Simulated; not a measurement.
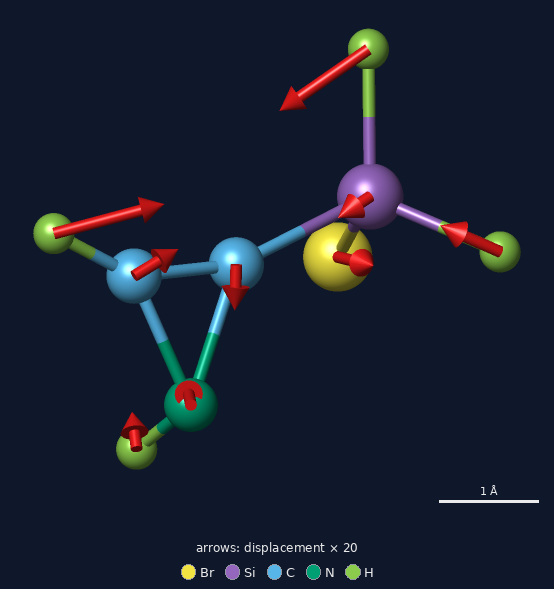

A relaxation of C$_{2}$H$_{4}$BrNSi. The starting structure is drawn; red arrows show the displacements, 20 times their true length. The two geometries are superimposed by the best rigid fit.

Style: ball-and-stick. Shown from a free direction.

The start comes from PBE-D4/def2-SVP.

All numbers below come from an electronic-structure code, RKS PBE0-D4/def2-TZVP.

Input file:
```yaml
crystal:
  periodic: [false, false, false]
  atoms:
    - {symbol: Br, position_ang: [-2.652540, 0.978530, -0.637006]}
    - {symbol: Si, position_ang: [-0.969776, 0.724098, 0.836645]}
    - {symbol: C, position_ang: [0.353788, -0.243824, 0.024582]}
    - {symbol: C, position_ang: [1.211332, -1.183808, -0.263906]}
    - {symbol: N, position_ang: [1.456479, -0.025172, -1.104710]}
    - {symbol: H, position_ang: [-0.481627, 2.093584, 1.200360]}
    - {symbol: H, position_ang: [-1.478581, -0.018562, 2.035397]}
    - {symbol: H, position_ang: [1.661948, -2.168556, -0.088682]}
    - {symbol: H, position_ang: [0.987578, -0.202591, -2.019781]}
basis:
  gaussian: {orbitals: def2-TZVP}
hamiltonian: {xc: pbe0, dispersion: d4}
relax: {f_tol: 0.005, max_steps: 150}
```

Command:
```bash
dft run in.yaml --threads 4 --pin off --events-out ev --progress --plain --max-ram 10444MiB
```

> Atoms of which element are displaced furthest, and by how much?

Hydrogen: up to 0.058 Å, against 0.037 Å for bromine.

> Describe the change and its energy.

The largest move after the best rigid fit is that of H8, 0.058 Å. By element the largest moves are H 0.058 Å, Br 0.037 Å, N 0.033 Å, C 0.027 Å, Si 0.022 Å. Near-neighbour distances that change, for instance: C3–N5 1.593 → 1.555 Å, Br1–Si2 2.251 → 2.223 Å, C3–C4 1.305 → 1.281 Å, C4–H8 1.097 → 1.077 Å. Among the angles between lasting bonds that change: Si2–C3–C4 162.7° → 160.5°. Over 8 accepted moves (9 points after the start) the energy falls by 5.65 kJ/mol. The largest force component goes from 1.1 to 0.0029 eV/Å. The line search rejected the trial step at point 4 of the run, counted from 0. Cost: 44 s on 4 threads of Arm Neoverse V1 (shared host).
